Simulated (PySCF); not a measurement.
NMR shielding calculation of C₅H₈N₂

C₅H₈N₂, SMILES C=CN1CCC=N1, computed with GIAO B97-2/pcSseg-1 NMR shielding, non-relativistic, gas phase (PySCF 2.14.0).

The geometry comes from this level: GFN2-xTB. Figures and captions count atoms from 1; the log counts them from 0 in places.

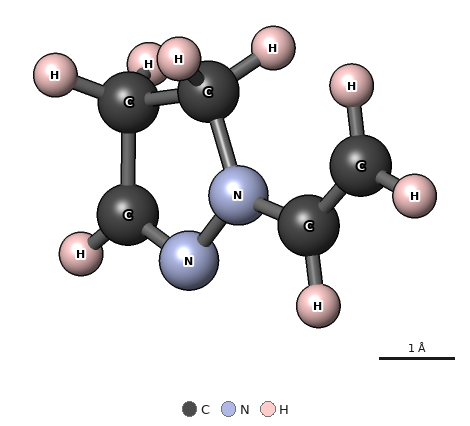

Figure 1. The structure as given in the input (ball-and-stick view, seen at a tilt).

### Results in brief

| quantity | value |
| --- | --- |
| outcome | converged |
| total energy | −304.641836 hartree |
| HOMO | −5.28 eV |
| LUMO | −0.05 eV |
| dipole moment | 2.52 D |
| isotropic shielding, C | 47.8 to 150.3 ppm |
| isotropic shielding, N | −109.2 to 82.0 ppm |
| isotropic shielding, H | 24.7 to 28.9 ppm |
| hardware | 1 CPU thread, shared host |
| wall time | 12 s |
| peak memory | 0.75 GiB |

### Notes

Settings chosen away from the usual ones: B97-2/pcSseg-1.

### Input
```
{"job": {"kind": "nmr", "xc": "B97-2", "basis": "pcSseg-1", "pop": false}, "charge": 0, "multiplicity": 1}
C     -2.513513     0.512813     0.248190
C     -1.414250     0.885583    -0.402679
N     -0.161035     0.391806    -0.188869
C      0.191401    -0.634058     0.795637
C      1.705577    -0.788521     0.597188
C      1.950497     0.214252    -0.506032
N      0.897758     0.819674    -0.886194
H     -3.461683     0.957107     0.013157
H     -2.505542    -0.232898     1.022473
H     -1.435562     1.636650    -1.179068
H     -0.361169    -1.553865     0.583274
H     -0.073022    -0.288410     1.799187
H      1.992081    -1.794209     0.285589
H      2.278431    -0.537091     1.491184
H      2.905617     0.419157    -0.946779
```

The first line tells a small driver script what to run in PySCF; the rest is the geometry in Å.

Run as:
```bash
OMP_NUM_THREADS=1 python <driver script> task.json out
```

### What the program printed
```
coarse grid: 12520 points
cycle   1  E = -304.5641313722  dE =  1.136e+00  |g| = 4.251e-01  |ddm| = 3.549e+00
cycle   2  E = -304.5262565131  dE =  3.787e-02  |g| = 5.842e-01  |ddm| = 8.426e-01
cycle   3  E = -304.6087974253  dE = -8.254e-02  |g| = 1.185e-01  |ddm| = 5.227e-01
cycle   4  E = -304.6119316846  dE = -3.134e-03  |g| = 4.502e-02  |ddm| = 1.471e-01
cycle   5  E = -304.6123229281  dE = -3.912e-04  |g| = 2.100e-02  |ddm| = 4.639e-02
cycle   6  E = -304.6124254065  dE = -1.025e-04  |g| = 4.054e-03  |ddm| = 1.861e-02
cycle   7  E = -304.6124289750  dE = -3.568e-06  |g| = 8.776e-04  |ddm| = 3.681e-03
final grid: 121000 points
cycle   8  E = -304.6418347364  dE = -6.043e-05  |g| = 2.430e-03  |ddm| = 3.126e-02
cycle   9  E = -304.6418344961  dE =  2.402e-07  |g| = 2.605e-03  |ddm| = 4.231e-03
cycle  10  E = -304.6418360143  dE = -1.518e-06  |g| = 5.068e-04  |ddm| = 2.355e-03
cycle  11  E = -304.6418360306  dE = -1.639e-08  |g| = 4.270e-04  |ddm| = 7.264e-04
cycle  12  E = -304.6418360742  dE = -4.351e-08  |g| = 4.783e-05  |ddm| = 3.538e-04
cycle  13  E = -304.6418360746  dE = -4.336e-10  |g| = 2.295e-05  |ddm| = 6.231e-05
```

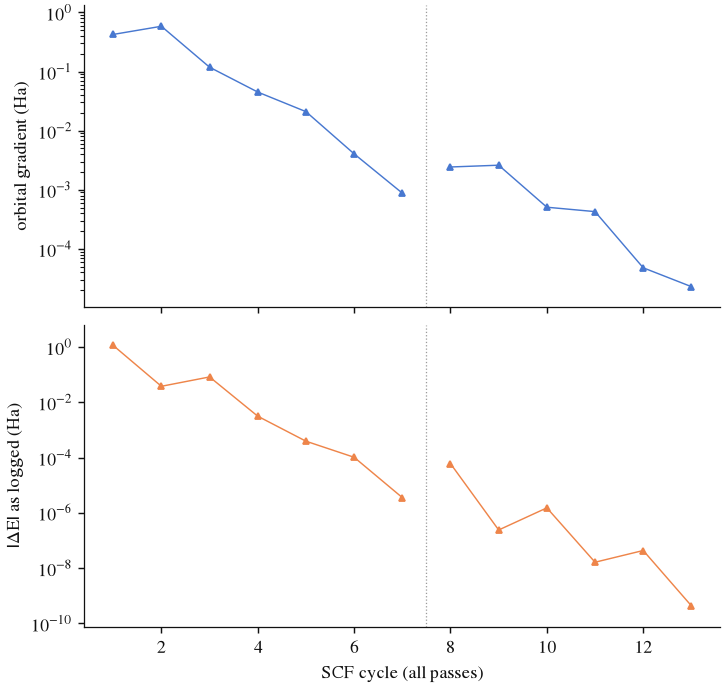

Figure 2. Convergence of the self-consistent field: orbital gradient and size of the energy change against the SCF cycle. The dotted line marks the change from a coarse to the final integration grid. The first 7 cycles use a coarse grid, the final grid takes over at cycle 8, and the field converges after 13 cycles in all.

```
converged SCF energy = -304.6418360746

GIAO shielding tensors (ppm)
atom      isotropic    diamagn.    paramagn.     s11        s22        s33       span
  0 C      106.265     256.384    -150.119     31.570    116.428    170.797    139.228
  1 C       47.771     248.799    -201.028    -51.845     64.275    130.883    182.728
  2 N       82.046     330.983    -248.937     26.358     70.225    149.555    123.197
  3 C      141.002     246.847    -105.845    119.829    134.084    169.094     49.265
  4 C      150.283     253.539    -103.257    125.514    154.201    171.132     45.618
  5 C       52.847     253.774    -200.927    -36.529     83.128    111.943    148.472
  6 N     -109.161     321.422    -430.584   -397.455    -80.005    149.976    547.432
  7 H       27.945      28.962      -1.017     25.882     26.712     31.240      5.359
  8 H       28.306      33.347      -5.042     25.717     26.339     32.861      7.145
  9 H       24.688      30.540      -5.852     22.041     24.845     27.179      5.138
 10 H       28.337      31.969      -3.632     23.599     27.828     33.584      9.986
 11 H       28.337      31.685      -3.348     23.602     27.834     33.574      9.972
 12 H       28.927      30.130      -1.204     24.650     27.102     35.028     10.378
 13 H       28.927      29.850      -0.923     24.649     27.101     35.030     10.381
 14 H       25.640      30.451      -4.811     23.745     26.131     27.044      3.299
```

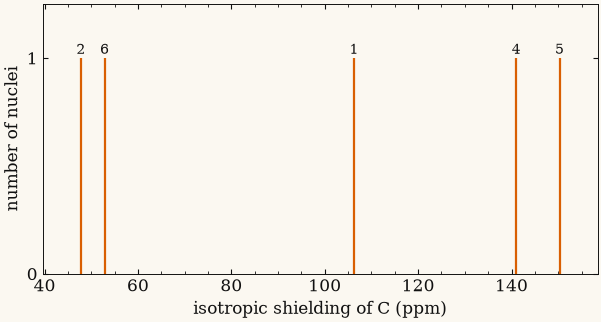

Figure 3. Isotropic shieldings of the carbon nuclei in this fixed geometry, labelled by atom number; shielding grows to the right, so chemical shift grows to the left. The least shielded is C2 (47.8 ppm), the most shielded C5 (150.3 ppm).

Hardware used: one thread of Arm Neoverse V2. The machine was shared with other jobs.
